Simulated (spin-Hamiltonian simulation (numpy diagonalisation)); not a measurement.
# χT and magnetisation of a carbon triplet

Computed from a spin Hamiltonian for a carbon triplet in a powder, as isolated centres without exchange between them. Spin S = 1; g = 2.0033, 2.0026 and 2.0030 along x, y and z; D = 155 MHz. χ is taken as moment over field at 1 T.

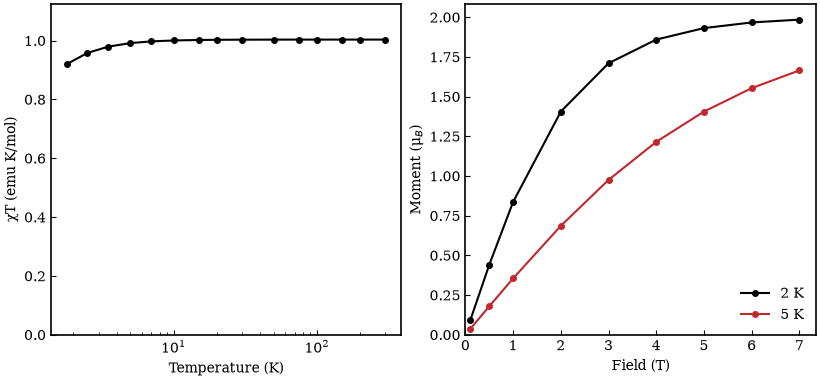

At 300 K χT is 1.003 emu K/mol, an effective moment of 2.83 μ_B. Free spins with S = 1 and these g values give the same: N_A μ_B² g² S(S + 1)/3k_B = 1.003. On cooling to 1.8 K it falls by 8.3 %. The field of 1 T used here begins to saturate the spins at such temperatures, which accounts for it. At 2 K and 7 T the moment is 1.98 μ_B, close to the saturation value g S = 2.00 μ_B.
